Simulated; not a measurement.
**Run report: TbMg, single-point calculation (part 1 of 2)**

TbMg (2 atoms in the cell), computed with DFT PBE+U by linear response, scalar-relativistic, plane waves, PAW, spin-polarised.

The run did not end well. It belongs to a series of runs on one base structure; here: U by self-consistent. Figures and captions count atoms from 1; the log counts them from 0 in places.

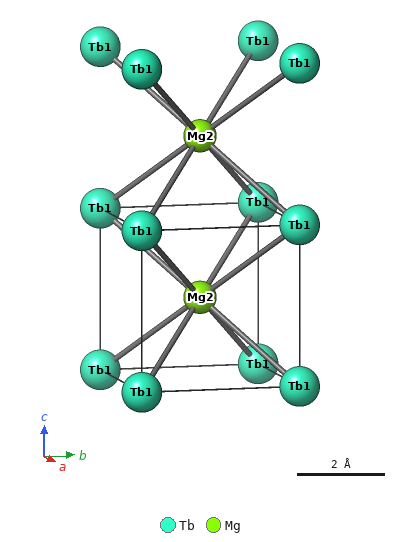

*The input geometry (ball-and-stick view of the cell of the calculation, repeated 1 × 1 × 2, seen slightly off an axis; atoms are numbered from 1 in the order of the input).*

Near neighbours in the crystal (not all of them lie inside the picture): Tb has 8 Mg at 3.27 Å; Mg has 8 Tb at 3.27 Å.

Input:
```yaml
crystal:
  lattice:
    - [3.7779984364, 0.0, 0.0]
    - [0.0, 3.7779984364, 0.0]
    - [0.0, 0.0, 3.7779984364]
  atoms:
    - { symbol: Tb, position: [0.0, 0.0, 0.0], spin: 6.0 }
    - { symbol: Mg, position: [0.5, 0.5, 0.5] }
basis:
  ecutwfc: 420
  ecutrho_ratio: 4
kpoints:
  mp_grid: { grid: [6, 6, 6] }
hamiltonian:
  xc: pbe
  hubbard:
    sites: [{ species: Tb, l: f, u_eff: self-consistent, starting_u: 6.0 }]
    lr: { qmesh: [2, 2, 2], max_cycles: 8 }
scf:
  occupations: { method: gaussian, width: 0.05 }
output:
  forces: true
  stress: true
  eigenvalues: true
  populations: true
  hubbard: { sites: [{ species: Tb, l: f }] }
  dos: { projected: true, de: 0.02 }
  write_density: true
  write_potential: true
  elf: true
  volumetric_format: npy
magnetization:
  spin_polarized: true
checkpoint:
  read: start.run
  write: ck
  compress: false
  write_wavefunctions: false
  write_every: 100000
```

Launched with:
```bash
dft run input.yaml --threads 4 --pin off --max-ram 6144MiB --backend cpu --events-out ev --progress --plain --runs-dir out
```

What the program printed:
```
Warning: output.stress: scf.convergence.dr2_threshold = 1e-7 eV (the SCF's general default) is looser than the 2e-10 eV advised for a printed stress (1e-10 eV for each atom of the cell: 2). What an SCF threshold leaves in a stress goes as its square root, and in the free energy as the threshold itself, and one threshold admits the most on a small cell: of the crystals measured, under no hybrid functional and no lock of the moments, on runs that ended without the residual-converged pass, on stresses that held no estimate of that error, the worst erred by over 100 MPa in a component at 1e-7 eV an atom and by under 5 at 1e-10. Set scf.convergence.dr2_threshold to 2e-10 eV or tighter. The threshold is an SCF's pass mark: one that does not reach it within its budget of iterations ends unconverged, or closes short of it on a stop that the run arms, and scf.convergence.dr2_threshold's page says what that costs each kind of run
Warning: checkpoint.read: the saved state's DFT+U term is not this run's: `term`: saved at its own U and V, current at U and V computed by this input's settings. As far as this difference goes, the run starts from the state. It converges under its own deck, and can end on the saved state's solution where another lies lower in energy: compare its result with that of a run that reads no state
Tb: projections on atomic orbitals take those of the free atom [Kr 4d10] 4f9 5s2 5p6 5d0 6s2, of charge +0.00 (hamiltonian.pseudopotentials.projection_atoms); the dataset's partial waves leave at most 4.5e-4 of an orbital's norm unspanned inside its sphere
Mg: projections on atomic orbitals take those of the free atom [He] 2s2 2p6 3s2, of charge +0.00 (hamiltonian.pseudopotentials.projection_atoms); the dataset's partial waves leave at most 2.0e-8 of an orbital's norm unspanned inside its sphere
Engine: dft, aarch64-unknown-linux-gnu
Pseudopotentials: kind: paw
Pseudopotential: Tb, paw, valence charge 19, recommended cutoff 420 eV (normal), Tb.paw
Pseudopotential: Mg, paw, valence charge 10, recommended cutoff 420 eV (normal), Mg.paw
Functional definition: PBE
  parameter kappa = 0.804
  parameter beta = 0.06672455060314922
  exchange = pbe_x(kappa = kappa, mu = beta*pi^2/3)
  correlation = pbe_c(beta = beta)
davidson cushion auto → off  (block headroom 4 ≥ Hubbard manifold empty extent 3; pin scf.eigensolver.cushion to override)
LR-U cycle 1: input U_eff = [6.000] eV
Crystal: 2 atoms, lattice volume = 53.924 Å³
Basis set: ecut = 420 eV, 1021 PW (Γ), exchange–correlation on 54×54×54 points (8 copies of the dense FFT grid, shifted against one another)
Bands: 22, of which v1, the nominal top of the filled ones, is band 15 counted from 1 (14 counted from 0)
Symmetry: 48 space group operations
Space group: Pm-3m (ITA 221), of the structure as read, at distance tolerance 3.8e-5 Å
Magnetic group: BNS 221.92 (UNI 1594), of the structure as read, at distance tolerance 3.8e-5 Å
k-points: 20 of 216
Non-local potential: Tb, projectors of the file, l = 0: 3, l = 1: 2, l = 2: 2, l = 3: 3
Non-local potential: Mg, projectors of the file, l = 0: 3, l = 1: 2, l = 2: 1
PAW form: soft (Blöchl's): semilocal exchange-correlation on the pseudo side does not see the compensation charge
PAW one-centre angular grid: Tb, 590 points (default); XC on 64 Gauss nodes
PAW one-centre angular grid: Mg, 110 points (default); XC on 64 Gauss nodes
Initial density: read from a saved state, or passed on in memory by an earlier SCF of this step, an earlier step, the calling program or the single point that the run made first
Starting moments: Σ|m| = 6 μB on 1 of 2 sites; this step starts from the density that it was given
Initial wavefunctions: pseudopotential atomic-orbital guess
Functional: x = pbe(κ = 0.804, μ = 0.2195149727645171), c = pbe(β = 0.06672455060314922)
iter 1 solved again at ethr=1.95e-5 eV; its pass at ethr=1.00e-1 eV (dr2=5.66e-3 eV) is discarded
SCF iter   1: F=—  HF=-11867.327435 eV  |F-HF|=—  |Δ(HF+E_count)|=         —  Δρ=5.34e-4 (↑1.64e-4 ↓5.34e-4)  dr2=1.56e-4  dr2_m=4.97e-5  M=6.783 μB ∫|m|=6.784 μB  β_m=0.30  ethr=1.95e-5  ⟨swp⟩=9.1  Hψ=6668  notcnv=1
preconditioner: auto → Kerker (q_TF=auto, 2.460 Å⁻¹)  [metal: Δε(μ)=0.025 eV  Ē_g=8.151 eV  σ=0.050 eV  W_gap=0.27  n_scr=18 (ndim 8)  ℏωp=18.2 eV  f_vac=0.000  D(μ)=2.66/eV (n_scr^D=26)]
spin=Collinear: Kerker preconditioning applied to the charge; magnetization (m = ρ↑ − ρ↓) channel mixes plain (no charge-response kernel on spin).
SCF iter   2: F=—  HF=-11867.327558 eV  |F-HF|=—  |Δ(HF+E_count)|=   1.23e-4  Δρ=4.26e-4 (↑1.23e-4 ↓4.26e-4)  dr2=9.71e-5  dr2_m=3.23e-5  M=6.784 μB ∫|m|=6.785 μB  β_m=0.60  ethr=5.37e-7  ⟨swp⟩=3.4  Hψ=1591  notcnv=0  defer=1
iter 3 solved again at ethr=6.86e-9 eV; its pass at ethr=3.35e-7 eV (dr2=1.99e-6 eV) is discarded
SCF iter   3: F=—  HF=-11867.327814 eV  |F-HF|=—  |Δ(HF+E_count)|=   2.56e-4  Δρ=1.18e-4 (↑1.18e-4 ↓9.34e-5)  dr2=1.93e-6  dr2_m=5.08e-6  M=6.792 μB ∫|m|=6.793 μB  β_m=0.82  ethr=6.86e-9  ⟨swp⟩=4.3  Hψ=3820  notcnv=0
SCF iter   4: F=—  HF=-11867.327835 eV  |F-HF|=—  |Δ(HF+E_count)|=   2.10e-5  Δρ=8.14e-5 (↑8.14e-5 ↓5.31e-5)  dr2=1.79e-6  dr2_m=2.06e-6  M=6.795 μB ∫|m|=6.796 μB  β_m=0.91  ethr=6.65e-9  ⟨swp⟩=4.5  Hψ=1918  notcnv=0
SCF iter   5: F=—  HF=-11867.327847 eV  |F-HF|=—  |Δ(HF+E_count)|=   1.20e-5  Δρ=2.47e-5 (↑2.47e-5 ↓1.09e-5)  dr2=3.56e-7  dr2_m=1.18e-7  M=6.798 μB ∫|m|=6.799 μB  β_m=0.96  ethr=6.16e-9  ⟨swp⟩=5.0  Hψ=2229  notcnv=0
SCF iter   6: F=—  HF=-11867.327848 eV  |F-HF|=—  |Δ(HF+E_count)|=   6.46e-7  Δρ=9.40e-6 (↑9.40e-6 ↓3.22e-6)  dr2=8.81e-8  dr2_m=1.25e-8  M=6.799 μB ∫|m|=6.800 μB  β_m=0.88  ethr=1.23e-9  ⟨swp⟩=4.3  Hψ=2023  notcnv=0  defer=1
SCF iter   7: F=—  HF=-11867.327848 eV  |F-HF|=—  |Δ(HF+E_count)|=   3.23e-8  Δρ=3.40e-6 (↑3.40e-6 ↓3.23e-6)  dr2=2.32e-8  dr2_m=1.18e-9  M=6.799 μB ∫|m|=6.800 μB  β_m=0.79  ethr=3.04e-10  ⟨swp⟩=4.8  Hψ=2261  notcnv=0
SCF iter   8: F=—  HF=-11867.327848 eV  |F-HF|=—  |Δ(HF+E_count)|=   6.88e-9  Δρ=1.03e-6 (↑9.30e-7 ↓1.03e-6)  dr2=2.00e-9  dr2_m=7.38e-11  M=6.799 μB ∫|m|=6.800 μB  β_m=0.89  ethr=8.01e-11  ⟨swp⟩=3.8  Hψ=1982  notcnv=0
SCF iter   9: F=—  HF=-11867.327848 eV  |F-HF|=—  |Δ(HF+E_count)|=  2.76e-10  Δρ=3.77e-7 (↑3.77e-7 ↓3.23e-7)  dr2=4.65e-10  dr2_m=1.01e-11  M=6.799 μB ∫|m|=6.800 μB  β_m=0.91  ethr=6.88e-12  ⟨swp⟩=4.2  Hψ=2198  notcnv=0
SCF iter  10: F=—  HF=-11867.327848 eV  |F-HF|=—  |Δ(HF+E_count)|=  1.33e-10  Δρ=1.35e-7 (↑1.09e-7 ↓1.35e-7)  dr2=1.86e-11  dr2_m=1.98e-12  M=6.799 μB ∫|m|=6.800 μB  β_m=0.95  ethr=1.60e-12  ⟨swp⟩=3.5  Hψ=1719  notcnv=0
SCF iter  11: F=-11867.327848 eV  HF=-11867.327848 eV  |F-HF|=3.64e-12  |Δ(HF+E_count)|=  9.09e-12  Δρ=4.21e-8 (↑2.75e-8 ↓4.21e-8)  dr2=1.78e-12  dr2_m=1.60e-13  M=6.799 μB ∫|m|=6.800 μB  ethr=1.00e-12  ⟨swp⟩=2.4  Hψ=1486  notcnv=0
SCF 1 converged in 11 iterations: F = -11867.327848 eV  dr2 = 1.78e-12
  greatest PAW one-centre occupation: 1.000 electrons in one spin orbital (limit 2), on the Mg atom at site 1 (counted from 0), in its partial waves of l = 0
NSCF: frozen V_eff on 20 k-points
NSCF: frozen V_eff on 80 k-points
DFPT response loops at q = (0, 0, -0.5) (fractional): preconditioner auto → Kerker (q_TF=auto, 2.460 Å⁻¹) (partly filled bands, converged f_vac=0.000); β = 1.00, the filter's whole step (`scf.mixing.beta` (0.30) is not read by the response loops under this deck's `scf.mixing.preconditioner`; to damp them name `kerker` or `kerker_dos`, under which they read `scf.mixing.beta`, and type it under 1.00, their step now; both keys bind the ground state too); Broyden in place of MSR1
NSCF: frozen V_eff on 80 k-points
DFPT response loops at q = (0, -0.5, -0.5) (fractional): mixed as the last ones told, above
NSCF: frozen V_eff on 20 k-points
DFPT response loops at q = (0, 0, 0) (fractional): mixed as the last ones told, above
NSCF: frozen V_eff on 40 k-points
DFPT response loops at q = (-0.5, -0.5, -0.5) (fractional): mixed as the last ones told, above
LR-U cycle 1: largest |computed − input| of the U and V asked for = 3.3722 eV
LR-U cycle 2: input U_eff = [2.628] eV
Initial density: handed on by an earlier stage of this run
Initial wavefunctions: pseudopotential atomic-orbital guess (no wavefunctions were taken with the density)
iter 1 solved again at ethr=1.05e-4 eV; its pass at ethr=1.00e-1 eV (dr2=3.06e-2 eV) is discarded
```

The run behind this (2 atoms in its input) lasted 1.7 min of wall time on 4 threads of Arm Neoverse V2, with a peak memory of 0.53 GiB. The host was shared, and the program was a development build.
